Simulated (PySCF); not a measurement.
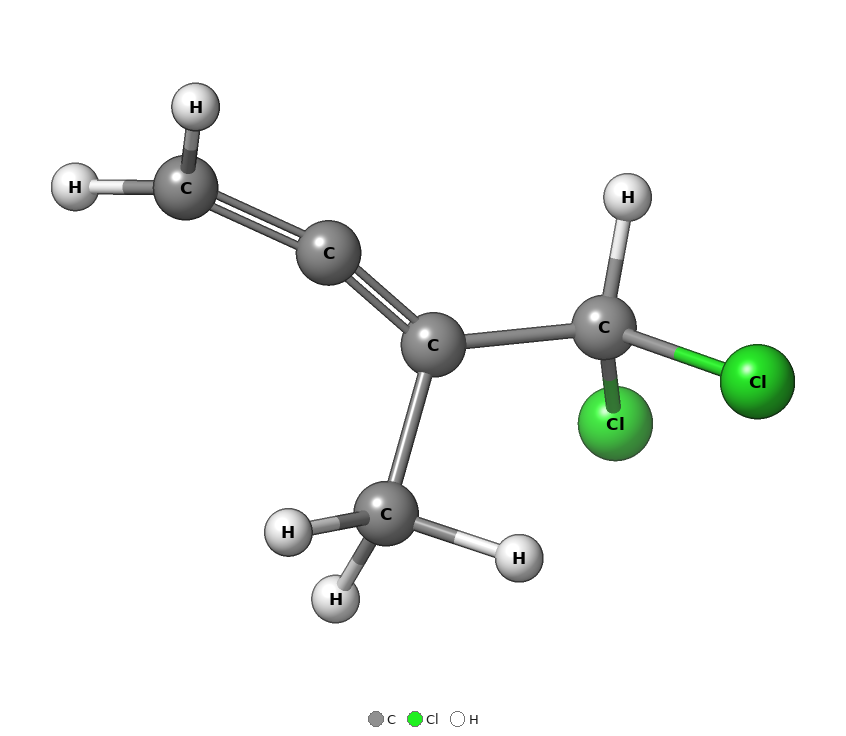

Geometry: a distorted geometry made from a computed GFN2-xTB structure, not a minimum. Properties computed with B3LYP/def2-SVPD, gas phase (PySCF 2.14.0). Excitations: vertical, linear response.

Computed properties:

The species is C5H6Cl2 (`C=C=C(C)C(Cl)Cl`).
- dipole moment: 1.54 D
- HOMO energy (Kohn–Sham orbital): −6.83 eV
- LUMO energy (Kohn–Sham orbital): −1.88 eV
- HOMO–LUMO gap: 4.96 eV
- mean static polarisability: 103.0 bohr³
- lowest vertical singlet excitation: 4.02 eV
- its oscillator strength: 0.001
- brightest of the 5 lowest singlets: 5.89 eV
- its oscillator strength: 0.18

Run time: the TDDFT B3LYP/def2-SVPD run behind this (13 atoms in its input) took 29 s of wall time on one thread (processor not recorded).
